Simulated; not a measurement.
## The 1T-PdS2 bilayer (AA) between two gates

How do the bands of the 1T-PdS2 bilayer (AA) follow a displacement field between two gates?

Calculated with an electronic-structure code; plane-wave DFT, r2SCAN-D4, built-in PAW.

## Step 1: Starting point

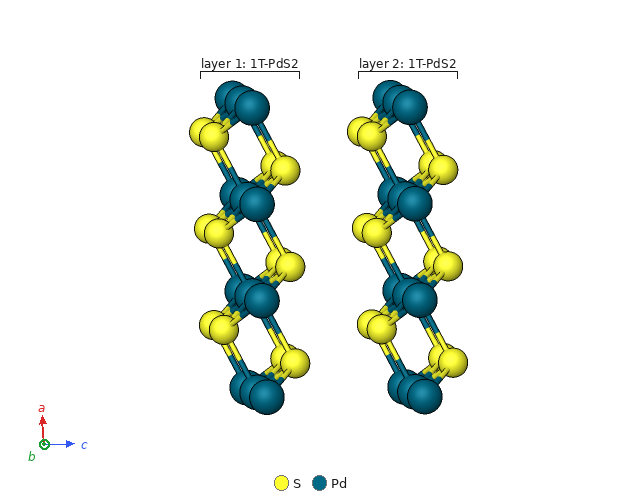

The cell as given, from the side, with the c axis across the page (sulfur yellow, palladium blue). 3×2×1 cells are drawn. Some periodic images of atoms are drawn too.

The cell holds 6 atoms: 4 S and 2 Pd. Cell: a = 3.550 Å, b = 3.550 Å, c = 45.757 Å, α = 90.0°, β = 90.0°, γ = 120.0°. Regions: layer 1: 1T-PdS2, 3 atoms (2 S and 1 Pd); layer 2: 1T-PdS2, 3 atoms (2 S and 1 Pd). Vacuum lies along c.

## Step 2: Relaxation

The starting cell is a guess, so the in-plane lattice and the atoms are relaxed first, with the slab cut off from its images along the normal.

input.yaml reads:

```yaml
crystal:
  lattice:
    - [3.55, 0.0, 0.0]
    - [-1.775, 3.0743901834, 0.0]
    - [0.0, 0.0, 45.7565264467]
  atoms:
    - { symbol: S, position: [0.6666666667, 0.3333333333, 0.4196122715] }
    - { symbol: Pd, position: [0.0, 0.0, 0.4434150314] }
    - { symbol: S, position: [0.3333333333, 0.6666666667, 0.4672177913] }
    - { symbol: S, position: [0.6666666667, 0.3333333333, 0.5327822087] }
    - { symbol: Pd, position: [0.0, 0.0, 0.5565849686] }
    - { symbol: S, position: [0.3333333333, 0.6666666667, 0.5803877285] }
  periodic: [true, true, false]
kpoints:
  mp_grid: { grid: [12, 12, 1] }
hamiltonian:
  xc: r2scan
  dispersion: d4
scf:
  occupations: { method: fermi_dirac, width: 0.05 }
  convergence: { dr2_threshold: 1.0e-09 }
relax:
  f_tol: 0.004
  max_steps: 90
  cell: {}
output:
  write_potential: true
  write_density: true
  volumetric_format: npy
```

Launch:

```console
> dft run input.yaml --threads 4 --pin off --max-ram 12288MiB --backend cpu --events-out ev --progress --plain --runs-dir out
```

Numbers of over 12 decimals in the logs are rounded to 6 here.

Log:

```text
Warning: relax.cell: scf.convergence.dr2_threshold = 1e-9 eV is looser than the 1.99170778742e-10 eV advised for a relaxation that steers and ends on the stress (1e-10 eV for each atom of the cell: 6, times the square of relax.cell.stress_2d_tol = 0.05 N/m over 17.4 Å (the atoms' height at the walk's start and 5 Å past either face), 2.881e-2 GPa, over a crystal's default 0.05). What an SCF threshold leaves in a stress goes as its square root, and in the free energy as the threshold itself, and one threshold admits the most on a small cell: [figures from the program's tests cut] Set scf.convergence.dr2_threshold to 1.99170778742e-10 eV or tighter. [rest of the remark cut]
Engine: dft, aarch64-unknown-linux-gnu
Pseudopotentials: kind: paw
Pseudopotential: S, paw, valence charge 6, recommended cutoff 500 eV (meta_gga), S.paw
Pseudopotential: Pd, paw, valence charge 18, recommended cutoff 500 eV (meta_gga), Pd.paw
Functional definition: r2SCAN
  parameter k0 = 0.174
  parameter k1 = 0.065
  parameter a1 = 4.9479
  exchange = r2scan_x(k0 = k0, k1 = k1, a1 = a1)
  correlation = r2scan_c
Crystal: 6 atoms, lattice volume = 499.391 Å³
Basis set: ecut = 500 eV, 12803 PW (Γ), exchange–correlation on 108×108×1440 points (64 copies of the dense FFT grid, shifted against one another)
Bands: 36, of which v1, the nominal top of the filled ones, is band 30 counted from 1 (29 counted from 0)
Symmetry: 12 space group operations
Space group: P-3m1 (ITA 164), of the structure as read, at distance tolerance 7.9e-5 Å
k-points: 19 of 144
Non-local potential: S, projectors of the file, l = 0: 2, l = 1: 2, l = 2: 2
Non-local potential: Pd, projectors of the file, l = 0: 2, l = 1: 2, l = 2: 2, l = 3: 1
PAW form: soft (Blöchl's): semilocal exchange-correlation on the pseudo side does not see the compensation charge
PAW frozen core: S, regenerated for the run's functional (the file was generated under x = pbe(κ = 0.804, μ = 0.219515), c = pbe(β = 0.066725))
PAW frozen core: Pd, regenerated for the run's functional (the file was generated under x = pbe(κ = 0.804, μ = 0.219515), c = pbe(β = 0.066725))
PAW one-centre angular grid: S, 302 points (default); XC on 160 Gauss nodes
PAW one-centre angular grid: Pd, 590 points (default); XC on 160 Gauss nodes
Initial density: superposition of atomic densities (neutral atoms: chi_scale 0, normalization atom), corrected by the library's trained network
Initial wavefunctions: pseudopotential atomic-orbital guess
Functional: x = r2scan, c = r2scan; τ floored in thin density (d = 2e-4 eV/Å³)
SCF iter   1: F=—  HF=-17596.186483 eV  |F-HF|=—  |Δ(HF+E_count)|=         —  Δρ=4.37e-3  dr2=4.07e-2  dr2_τ=1.18e-1  ethr=1.77e-3  ⟨swp⟩=21.3  Hψ=6370  notcnv=0
preconditioner: auto → Resta (q_TF=auto, 1.917 Å⁻¹)  ε∞=2.5  [insulator: Δε(μ)=0.727 eV  Ē_g=9.054 eV  σ=0.050 eV  W_gap=1.00  n_scr=26 (ndim 8)  ℏωp=11.0 eV  f_vac=0.760  D(μ)=0.00/eV (n_scr^D=0)  ε∞_Penn≈2.5  vacuum switching on, ρ_ref=5.9e-3 e/Å³]
SCF iter   2: F=—  HF=-17596.258708 eV  |F-HF|=—  |Δ(HF+E_count)|=   7.22e-2  Δρ=2.61e-3  dr2=1.51e-2  dr2_τ=9.37e-4  ethr=6.78e-5  ⟨swp⟩=4.6  Hψ=1910  notcnv=0  defer=6
SCF iter   3: F=—  HF=-17596.261049 eV  |F-HF|=—  |Δ(HF+E_count)|=   2.34e-3  Δρ=1.37e-3  dr2=1.42e-2  dr2_τ=9.74e-4  ethr=2.51e-5  ⟨swp⟩=2.7  Hψ=1437  notcnv=0  defer=6
SCF iter   4: F=—  HF=-17596.259928 eV  |F-HF|=—  |Δ(HF+E_count)|=   1.12e-3  Δρ=2.81e-4  dr2=1.24e-3  dr2_τ=2.97e-5  ethr=2.37e-5  ⟨swp⟩=3.6  Hψ=1437  notcnv=0  defer=6
SCF iter   5: F=—  HF=-17596.259957 eV  |F-HF|=—  |Δ(HF+E_count)|=   2.96e-5  Δρ=1.80e-4  dr2=4.85e-4  dr2_τ=1.72e-5  ethr=2.07e-6  ⟨swp⟩=3.5  Hψ=1502  notcnv=0  defer=6
SCF iter   6: F=—  HF=-17596.259981 eV  |F-HF|=—  |Δ(HF+E_count)|=   2.36e-5  Δρ=8.87e-5  dr2=8.16e-5  dr2_τ=7.35e-7  ethr=8.08e-7  ⟨swp⟩=1.8  Hψ=864  notcnv=0  defer=6
SCF iter   7: F=—  HF=-17596.259994 eV  |F-HF|=—  |Δ(HF+E_count)|=   1.33e-5  Δρ=2.86e-5  dr2=4.11e-6  dr2_τ=8.78e-8  ethr=1.36e-7  ⟨swp⟩=3.2  Hψ=1298  notcnv=0  defer=6
SCF iter   8: F=—  HF=-17596.260066 eV  |F-HF|=—  |Δ(HF+E_count)|=   7.23e-5  Δρ=6.96e-6  dr2=5.57e-7  dr2_τ=4.42e-8  ethr=6.85e-9  ⟨swp⟩=3.4  Hψ=1648  notcnv=0  defer=6
SCF iter   9: F=—  HF=-17596.260067 eV  |F-HF|=—  |Δ(HF+E_count)|=   3.97e-7  Δρ=1.88e-6  dr2=5.88e-8  dr2_τ=1.97e-9  ethr=9.28e-10  ⟨swp⟩=2.7  Hψ=1318  notcnv=0  defer=6
SCF iter  10: F=—  HF=-17596.260067 eV  |F-HF|=—  |Δ(HF+E_count)|=   3.82e-8  Δρ=4.51e-7  dr2=1.88e-9  dr2_τ=1.23e-10  ethr=9.80e-11  ⟨swp⟩=3.0  Hψ=1429  notcnv=0  defer=6
SCF iter  11: F=-17596.260067 eV  HF=-17596.260067 eV  |F-HF|=1.25e-9  |Δ(HF+E_count)|=   1.79e-9  Δρ=1.21e-7  dr2=9.33e-11  dr2_τ=9.89e-12  ethr=1.67e-12  ⟨swp⟩=12.3  Hψ=5889  notcnv=0
SCF 1 converged in 11 iterations: F = -17596.260067 eV  dr2 = 9.33e-11
  greatest PAW one-centre occupation: 1.003 electrons in one spin orbital (limit 2), on the Pd atom at site 4 (counted from 0), in its partial waves of l = 0
relax step   1: F+E_penalty+E_count = -17596.26006687 eV  Δ(F+E_penalty+E_count) = +0.000e0 eV  max|allowed force component| = 1.813e0 eV/Å  Δτ_max = 0.0000 Å  P = +9.046 N/m  Ω = 499.391 Å³  fix = [c, alpha, beta]  reactions: c +0.000 N/m  (11 SCF iters, accepted)
Crystal: 6 atoms, lattice volume = 490.089 Å³
Basis set: ecut = 500 eV, 12431 PW (Γ), exchange–correlation on 108×108×1440 points (64 copies of the dense FFT grid, shifted against one another)
Initial density: handed on by an earlier stage of this run
Initial wavefunctions: those handed on with the density
iter 1 solved again at ethr=4.04e-4 eV; its pass at ethr=3.10e-3 eV (dr2=2.42e-1 eV) is discarded
SCF iter   1: F=—  HF=-17596.657105 eV  |F-HF|=—  |Δ(HF+E_count)|=         —  Δρ=7.59e-3  dr2=2.21e-1  dr2_τ=6.69e-1  ethr=4.04e-4  ⟨swp⟩=2.4  Hψ=5046  notcnv=0
preconditioner: auto → LDOS  [insulator: Δε(μ)=0.389 eV  Ē_g=8.602 eV  σ=0.050 eV  W_gap=0.96  n_scr=28 (ndim 8)  ℏωp=11.1 eV  f_vac=0.755  D(μ)=0.10/eV (n_scr^D=2)  ε∞_Penn≈2.7  β→1.0]
SCF iter   2: F=—  HF=-17596.913285 eV  |F-HF|=—  |Δ(HF+E_count)|=   2.56e-1  Δρ=7.13e-3  dr2=1.73e0  dr2_τ=2.53e-2  ethr=3.68e-4  ⟨swp⟩=6.8  Hψ=1900  notcnv=0  defer=3  recentre
preconditioner: auto → Resta (q_TF=auto, 1.923 Å⁻¹)  ε∞=2.6  [insulator: Δε(μ)=0.653 eV  Ē_g=8.709 eV  σ=0.050 eV  W_gap=1.00  n_scr=28 (ndim 8)  ℏωp=11.1 eV  f_vac=0.755  D(μ)=0.01/eV (n_scr^D=0)  ε∞_Penn≈2.6  vacuum switching on, ρ_ref=5.5e-3 e/Å³  β→0.5]
SCF iter   3: F=—  HF=-17596.772853 eV  |F-HF|=—  |Δ(HF+E_count)|=   1.40e-1  Δρ=3.74e-3  dr2=7.95e-2  dr2_τ=2.06e-3  ethr=3.68e-4  ⟨swp⟩=6.2  Hψ=1788  notcnv=0  defer=3
[...]
SCF iter  11: F=—  HF=-17596.776085 eV  |F-HF|=—  |Δ(HF+E_count)|=   7.08e-8  Δρ=9.43e-7  dr2=6.03e-9  dr2_τ=5.80e-10  ethr=2.20e-9  ⟨swp⟩=2.5  Hψ=1155  notcnv=0  defer=2
SCF iter  12: F=—  HF=-17596.776085 eV  |F-HF|=—  |Δ(HF+E_count)|=  2.55e-11  Δρ=5.28e-7  dr2=1.61e-9  dr2_τ=1.32e-10  ethr=1.00e-11  ⟨swp⟩=3.4  Hψ=1684  notcnv=0  defer=2
SCF iter  13: F=-17596.776085 eV  HF=-17596.776085 eV  |F-HF|=8.37e-11  |Δ(HF+E_count)|=   1.04e-9  Δρ=1.16e-7  dr2=7.39e-11  dr2_τ=9.20e-12  ethr=1.67e-12  ⟨swp⟩=11.1  Hψ=5396  notcnv=0
SCF 3 converged in 13 iterations: F = -17596.776085 eV  dr2 = 7.39e-11
relax step   3: F+E_penalty+E_count = -17596.77608479 eV  Δ(F+E_penalty+E_count) = -5.762e-4 eV  max|allowed force component| = 1.100e-2 eV/Å  Δτ_max = 0.0311 Å  P = -0.099 N/m  Ω = 490.750 Å³  energy of the carried Pulay correction = +1.073e-3 eV  fix = [c, alpha, beta]  reactions: c -0.000 N/m  (13 SCF iters, accepted)
[...]
relax step   4: F+E_penalty+E_count = -17596.77618395 eV  Δ(F+E_penalty+E_count) = -9.915e-5 eV  max|allowed force component| = 6.735e-3 eV/Å  Δτ_max = 0.0066 Å  P = -0.019 N/m  Ω = 490.456 Å³  energy of the carried Pulay correction = +1.110e-3 eV  fix = [c, alpha, beta]  reactions: c -0.000 N/m  (11 SCF iters, accepted)
[...]
relax step   5: F+E_penalty+E_count = -17596.77619382 eV  Δ(F+E_penalty+E_count) = -9.875e-6 eV  max|allowed force component| = 1.412e-3 eV/Å  Δτ_max = 0.0018 Å  P = +0.010 N/m  Ω = 490.408 Å³  energy of the carried Pulay correction = +1.116e-3 eV  fix = [c, alpha, beta]  reactions: c +0.000 N/m  (8 SCF iters, accepted)
Initial wavefunctions: pseudopotential atomic-orbital guess (no wavefunctions were taken with the density)
iter 1 solved again at ethr=2.48e-6 eV; its pass at ethr=3.10e-3 eV (dr2=1.49e-3 eV) is discarded
SCF iter   1: F=—  HF=-17596.775100 eV  |F-HF|=—  |Δ(HF+E_count)|=         —  Δρ=2.45e-5  dr2=4.05e-7  dr2_τ=3.12e-6  ethr=2.48e-6  ⟨swp⟩=4.4  Hψ=8340  notcnv=0
eigensolver tolerance schedule: the retry pair's looser diagonalisation over-reported the residual by 3674.94 of it (diagonalisation noise at an unbounded share of the residual, at the tolerance the schedule requests for it); recorded, not acted on — ethr = c·dr2/N_el stays at c = 1.0e-1
preconditioner: auto → Resta (q_TF=auto, 1.922 Å⁻¹)  ε∞=2.7  [insulator: Δε(μ)=0.558 eV  Ē_g=8.645 eV  σ=0.050 eV  W_gap=0.99  n_scr=26 (ndim 8)  ℏωp=11.1 eV  f_vac=0.755  D(μ)=0.02/eV (n_scr^D=0)  ε∞_Penn≈2.7  vacuum switching on, ρ_ref=5.4e-3 e/Å³]
SCF iter   2: F=—  HF=-17596.775163 eV  |F-HF|=—  |Δ(HF+E_count)|=   6.27e-5  Δρ=1.23e-5  dr2=9.24e-8  dr2_τ=9.34e-8  ethr=6.75e-10  ⟨swp⟩=5.6  Hψ=2656  notcnv=0
SCF iter   3: F=—  HF=-17596.775163 eV  |F-HF|=—  |Δ(HF+E_count)|=   2.02e-7  Δρ=4.37e-6  dr2=2.12e-7  dr2_τ=1.55e-8  ethr=1.54e-10  ⟨swp⟩=2.7  Hψ=1368  notcnv=0
SCF iter   4: F=—  HF=-17596.775163 eV  |F-HF|=—  |Δ(HF+E_count)|=   2.11e-8  Δρ=1.26e-6  dr2=2.29e-8  dr2_τ=2.74e-9  ethr=1.54e-10  ⟨swp⟩=3.3  Hψ=1282  notcnv=0
SCF iter   5: F=—  HF=-17596.775163 eV  |F-HF|=—  |Δ(HF+E_count)|=   1.06e-9  Δρ=1.03e-6  dr2=1.19e-8  dr2_τ=6.98e-10  ethr=3.82e-11  ⟨swp⟩=2.9  Hψ=1341  notcnv=0
SCF iter   6: F=—  HF=-17596.775163 eV  |F-HF|=—  |Δ(HF+E_count)|=  1.20e-10  Δρ=4.91e-7  dr2=1.50e-9  dr2_τ=8.21e-11  ethr=1.98e-11  ⟨swp⟩=1.5  Hψ=857  notcnv=0
SCF iter   7: F=-17596.775163 eV  HF=-17596.775163 eV  |F-HF|=6.55e-11  |Δ(HF+E_count)|=  6.15e-10  Δρ=1.37e-7  dr2=5.99e-11  dr2_τ=1.84e-11  ethr=1.67e-12  ⟨swp⟩=16.6  Hψ=5760  notcnv=0
SCF 6 converged in 7 iterations: F = -17596.775163 eV  dr2 = 5.99e-11
relax step   6: F+E_penalty+E_count = -17596.77516297 eV  Δ(F+E_penalty+E_count) = +1.031e-3 eV  max|allowed force component| = 1.466e-3 eV/Å  Δτ_max = 0.0000 Å  P = -0.000 N/m  Ω = 490.408 Å³  fix = [c, alpha, beta]  reactions: c -0.000 N/m  stress off target by 2.09e-4 N/m on what of the cell is left free  SCF on the basis re-selected at this cell (its energy is not comparable with the rows above)  (7 SCF iters)
basis re-selected at this cell: Δ(F+E_penalty+E_count) = +1.031e-3 eV, ΔP = -0.010 N/m vs the last step (what re-selecting the basis moved, of the pressure what is left beyond the Pulay correction that the steps carried, after the strain that the cell walked since its last selection, with what the two solves' SCF thresholds leave and, on support functions, any second-order correction that the steps lacked; it is no m [...]
WARN: The output density's exchange-correlation potential varies sharply where the density is thin. Do not read a vacuum level from v_tot or v_xc, or from such a field of the output density. On a cell that repeats whose density bears no net charge and no dipole along the vacuum's axis use v_es (v_loc + v_h of the components); under efield.dipole_correction with no amplitude use v_es + v_field, which holds any externa [...]
SCF converged after 7 iterations
Free energy (F): -17596.775163 eV
Harris-Foulkes:  -17596.775163 eV  (|F-HF|=6.55e-11)
Internal energy: -17596.774776 eV  (E = F + TS)
E sigma→0 (E₀):  -17596.774969 eV
Entropy (-TS):   -0.000387 eV (-0.065 meV/atom)
Fermi energy:    -5.694172 eV
--- Per-component energies (eV) ---
  E_band       = -1587.532942
  E_kinetic    = 1447.144485
  E_local      = -258663.527865  (includes V_loc(G=0)·N_el)
  E_nonlocal   = 544.072297
  E_hartree    = 128290.577498
  E_xc         = -685.187094
  E_vxc        = -840.717267  (∫ρ·V_xc dr)
  E_paw        = -9977.229135  (= ΣΔE_a)
  E_vpaw       = -708.045270  (= ΣTr[D̂ρ^β])
  E_aug_tail   = 0.000228  (compensation charges beyond the density's cutoff)
  E_vtau       = 52.384191  (kinetic-family band-sum trace: ∫τ·v_τ [+ j·A + Jᵃ·Aᵃ] dr)
  E_ewald      = 121449.386138
  E_disp       = -0.668088  (pairwise vdW)
  E_core_change = -1.343240  (= ΣΔE_core)
  E_smearing   = -0.000387  (= −TS)
  E_closure    = -0.000000  (closes the sum)
  Σ components = -17596.775163   (vs F -17596.775163, Δ=0.00e0)
--- Forces (eV/Å), atoms counted from 1 ---
  atom   1  S      0.00000000     0.00000000    -0.00143152
  atom   2  Pd    -0.00000000     0.00000000     0.00002342
  atom   3  S      0.00000000     0.00000000     0.00146594
  atom   4  S      0.00000000     0.00000000    -0.00146594
  atom   5  Pd     0.00000000     0.00000000    -0.00002342
  atom   6  S      0.00000000     0.00000000     0.00143152
  max |Σ_I F_I| component: 4.63e-18 eV/Å
--- 2D stress c σ (N/m, compression-positive) ---
       -0.000209       0.000000       0.000000
       -0.000000      -0.000209       0.000000
        0.000000       0.000000      -0.000000
  P = ½ c Tr σ = -0.0002 N/m
--- Band table (eV; the first three rows and the last of 19) ---
  k-point 0: bands = [... 26 lower, -6.7259, -6.5934, -6.5934, -6.1457, -4.0037, -4.0037, -3.7777, -3.7777, ... 2 higher]
  k-point 1: bands = [... 26 lower, -6.7402, -6.7380, -6.5968, -5.9835, -4.3474, -4.1399, -4.1052, -3.8560, ... 2 higher]
  k-point 2: bands = [... 26 lower, -6.8646, -6.8497, -6.6806, -6.1270, -4.9101, -4.7629, -4.2926, -4.0042, ... 2 higher]
  k-point 18: bands = [... 26 lower, -7.9784, -7.9784, -7.6330, -7.6330, -5.2193, -5.2193, -4.4996, -4.4996, ... 2 higher]
  the weakly bound empty levels are not read free of the cell's end (no_gap_told)
--- Relaxed structure (5 steps of the walk, 5 accepted, 1 SCFs on fresh bases) ---
  F+E_penalty+E_count = -17596.77516297 eV   max|allowed force component| = 1.466e-3 eV/Å   (the final SCF, on the basis selected at the relaxed cell)
  cell:  # Å, volume = 490.4085 Å³
    - [3.517930, 0, 0]
    - [-1.758965, 3.046616, 0]
    - [0, 0, 45.7565264467]
  atoms:
    - { symbol: S, position: [0.666667, 0.333333, 0.416337] }
    - { symbol: Pd, position: [-1.9826102224712366e-19, 0, 0.443831] }
    - { symbol: S, position: [0.333333, 0.666667, 0.470957] }
    - { symbol: S, position: [0.666667, 0.333333, 0.529043] }
    - { symbol: Pd, position: [1.982610222471233e-19, 0, 0.556169] }
    - { symbol: S, position: [0.333333, 0.666667, 0.583663] }
```

Run time: 2.7 min. Hardware: 4 threads of Arm Neoverse N1, shared host; peak memory 2.1 GiB.

Relaxation path:

```tsv
step	energy less that of the first step (eV)	largest force component (eV/Å)	volume (Å³)
1	0.0000	1.8134	499.39
2	-0.5154	0.0793	490.09
3	-0.5160	0.0110	490.75
4	-0.5161	0.0067	490.46
5	-0.5161	0.0014	490.41
6*	-0.5151	0.0015	490.41
```

Relaxation steps marked * repeat the geometry before them on a plane-wave basis chosen anew for their cell, so energy and pressure can jump there.

The run keeps the 12 symmetry operations that it works with, so distortions that break them were not tested.

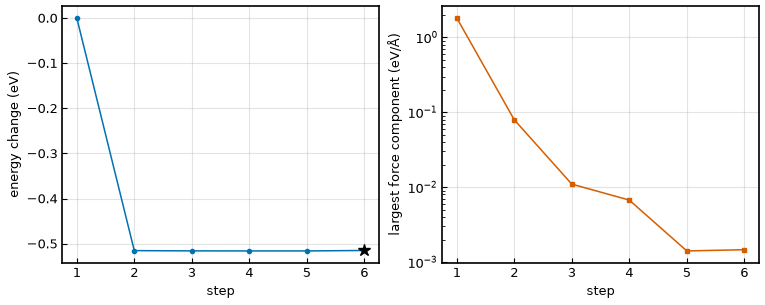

Energy and largest force along the relaxation. Stars mark steps on a basis chosen anew.

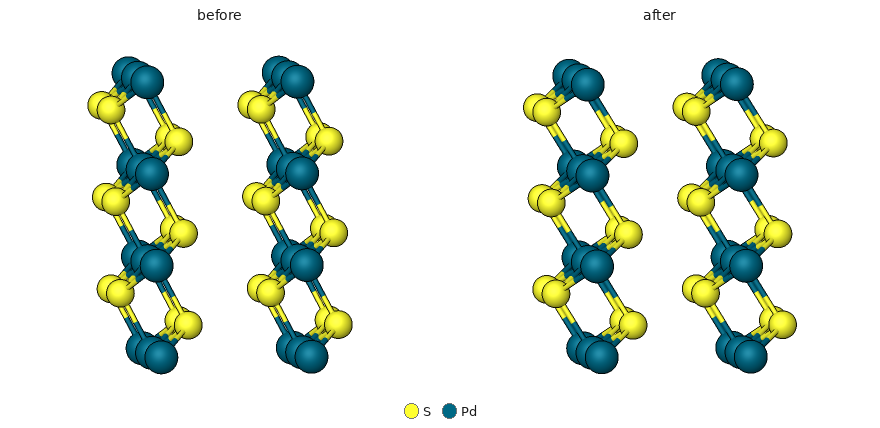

The structure before and after the relaxation, drawn at the same scale.

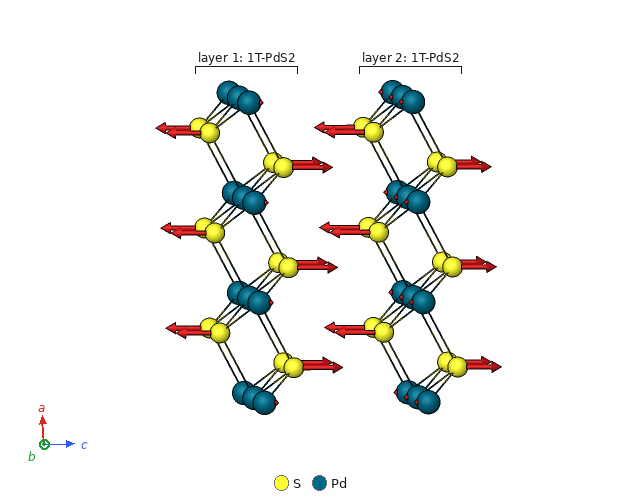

Displacements in the relaxation, exaggerated, measured against the changing cell; the longest in the cell stands for 0.17 Å. 3×2×1 cells are drawn. Some periodic images of atoms are drawn too.

```tsv
cell as run	before	after	change
a (Å)	3.550	3.518	-0.9 %
b (Å)	3.550	3.518	-0.9 %
```

The atoms that moved most (Å, along periodic axes as changes of fractional coordinates times the final cell, across vacuum about the mean position):

```tsv
atom	dx	dy	dz	length
S3	0.000	0.000	0.171	0.171
S4	0.000	0.000	-0.171	0.171
S6	0.000	0.000	0.150	0.150
S1	0.000	0.000	-0.150	0.150
Pd5	0.000	0.000	-0.019	0.019
Pd2	0.000	0.000	0.019	0.019
```

Final coordinates:

```xyz
6
Lattice="3.5179 0.0000 0.0000 -1.7590 3.0466 0.0000 0.0000 0.0000 45.7565" Properties=species:S:1:pos:R:3
S     1.7590    1.0155   19.0501
Pd    0.0000    0.0000   20.3082
S     0.0000    2.0311   21.5493
S     1.7590    1.0155   24.2072
Pd    0.0000    0.0000   25.4484
S     0.0000    2.0311   26.7064
```

This step gave:

| Property | Result |
| --- | --- |
| energy at zero smearing | -17596.7750 eV |

The lattice constant a goes from 3.550 to 3.518 Å.

(Part 1 of 3 ends here.)

[Logs are printed without paths, hosts, clocks, repeated set-up lines and the standing remarks that a program may print on its own settings, such as how far it seeks lower states.]

[Hosts, paths, dates, database ids (printed as entryN), source tags and the programs' standing remarks are cut or masked in the printed files.]

[Maps of the electrostatic potential energy from the program leave out the sawtooth potential of an applied field or a dipole correction, so their vacuum need not be flat; planar profiles and work functions include it.]
